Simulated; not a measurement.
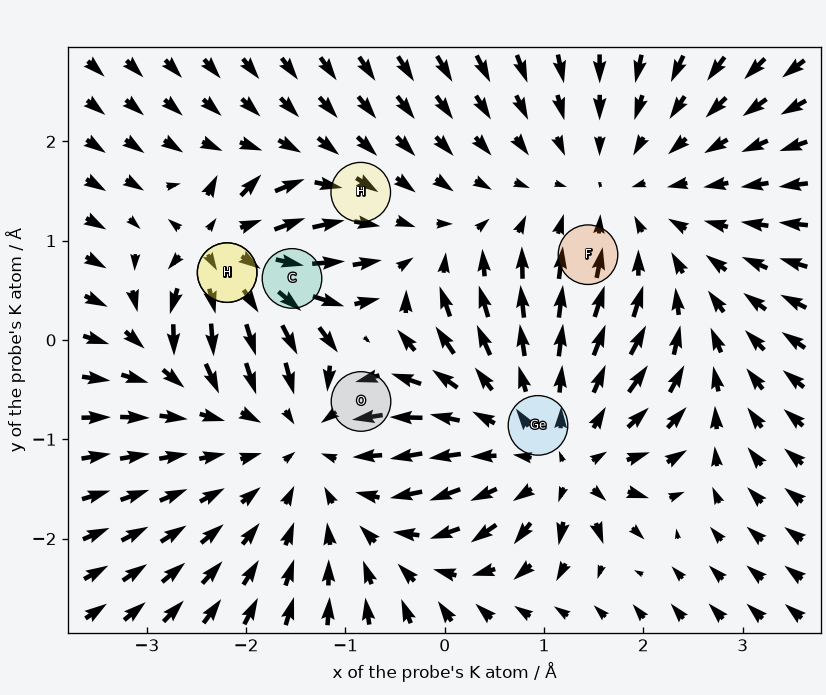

CH₃FGeO (SMILES C[O][Ge][F]) with the probe K+. The probe is moved over a plane parallel to the molecule's main plane, 3.60 Å above it. First axis: x of the probe's K atom. Second axis: y of the probe's K atom. Nothing is relaxed (molecule and probe rigid). Grid: 19 × 15 points. Points are written as (first, second). Level of theory: RKS PBE-D4/def2-SVP.

In the figure: dots at the grid points, arrows along the force (downhill), their lengths compressed, labelled circles for the molecule's atoms, projected on the plane.

**The arrows alone are given. Where are the wells?**

The arrows converge at about (1.56 Å, 1.52 Å); about (−1.43 Å, −0.96 Å) (0.96 kcal/mol up) (read from the interpolated surface).

The energy map of the same scan:

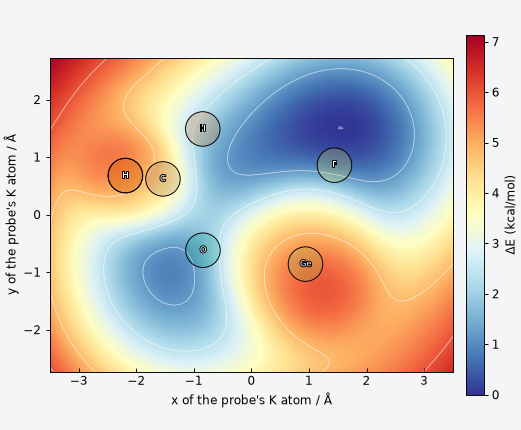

Energies are in kcal/mol, from the lowest grid point; between grid points the surface is interpolated.

Timing: the run behind this (8 atoms in its input) took 28 min (wall time) on one thread of Arm Neoverse V2. Launch command: `dft run input.yaml --threads 1 --pin off --max-ram 2560MiB --backend cpu --events-out ev --progress --plain --runs-dir out`. The host was shared, and the program was a development build.
